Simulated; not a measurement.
Input file:

```
crystal:
  lattice:
    - [-3.6102467721, 3.6102467721, 2.8538338384]
    - [3.6102467721, -3.6102467721, 2.8538338384]
    - [3.6102467721, 3.6102467721, -2.8538338384]
  atoms:
    - { symbol: Ga, position: [0.3550956636, 0.8550956636, 0.2101913272] }
    - { symbol: Ga, position: [0.6449043364, 0.1449043364, 0.7898086728] }
    - { symbol: Ga, position: [0.1449043364, 0.3550956636, 0.5] }
    - { symbol: Ga, position: [0.8550956636, 0.6449043364, 0.5] }
    - { symbol: Sn, position: [0.0, 0.0, 0.0] }
    - { symbol: Sn, position: [0.5, 0.5, 0.0] }
    - { symbol: O, position: [0.25, 0.75, 0.5] }
    - { symbol: O, position: [0.75, 0.25, 0.5] }
basis:
  ecutwfc: 420
kpoints:
  mp_grid: { grid: [8, 8, 8] }
hamiltonian:
  xc: pbe
scf:
  occupations: { method: gaussian, width: 0.1 }
output:
  forces: true
  stress: true
  eigenvalues: true
  write_density: true
  write_potential: true
  elf: true
  volumetric_format: npy
relax:
  adjacent_minimum: "off"
  f_tol: 0.01
  max_steps: 30
  cell: { stress_tol: 0.1, fix: [volume] }
```

Command:

```sh
dft run input.yaml --threads 1 --pin off --max-ram 2560MiB --backend cpu --events-out ev --progress --plain --runs-dir out
```

Below, planes, directions and counts refer to the conventional cell (a = 7.21 Å, b = 7.21 Å, c = 5.72 Å, α = 90.00°, β = 90.00°, γ = 90.00°).

The fields are those of the relaxed geometry.

Space group I4/mcm; a cell that goes back to a database of computed crystals (as listed there, or changed since), not necessarily the ambient phase; a generated structure, not necessarily the stable one; changed on purpose from its base cell (volume × 0.94, shape and atoms relaxed); computed pressure about 4 GPa in this cell.

Level of theory: DFT PBE, scalar-relativistic, plane waves, PAW.

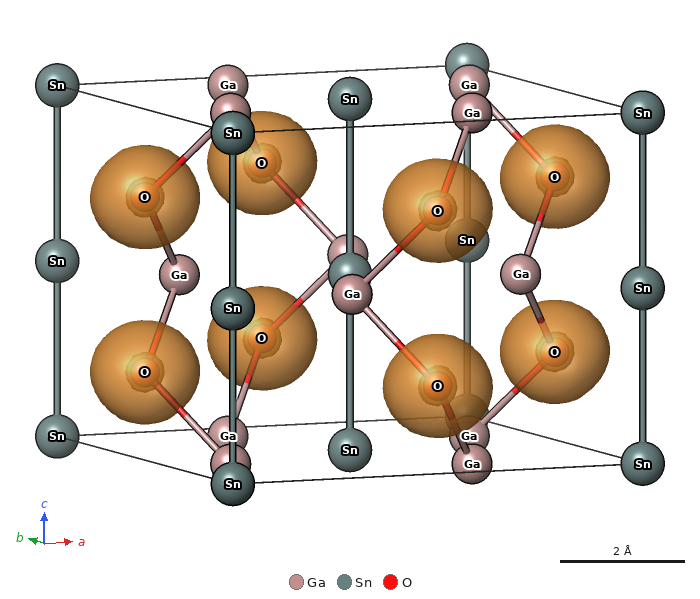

Ga₂SnO. Isosurface of the electron localisation function at 0.65 (orange), seen slightly off an axis. Only the valence region is drawn (cores and ρ < 0.01 e/Å³ removed). Sticks mark near contacts.

Core electrons are frozen (PAW), and the valence fields are smoothed inside the atomic spheres.

Question: Describe the localisation domains.

Answer: At this value the surface marks out four regions wrapped around O (the valence shell of each), counted in one cell of 16 atoms. Regions shared between cells count once. Profiles from the grid: Ga–O (2.07 Å): the ELF peaks at about 0.85 in the valence shell of O, 0.6 Å from its nucleus, and is about 0.30 at the midpoint: no localised pair shows between them. Sn–Sn (2.86 Å): the ELF reaches about 0.55 near the midpoint.

The PBE fixed-volume relaxation behind this (8 atoms in its input) needed 74 s on one thread of Intel Xeon 6975P-C (Granite Rapids), with a peak memory of 0.7 GiB. The host was shared with other jobs. The program was a development build.
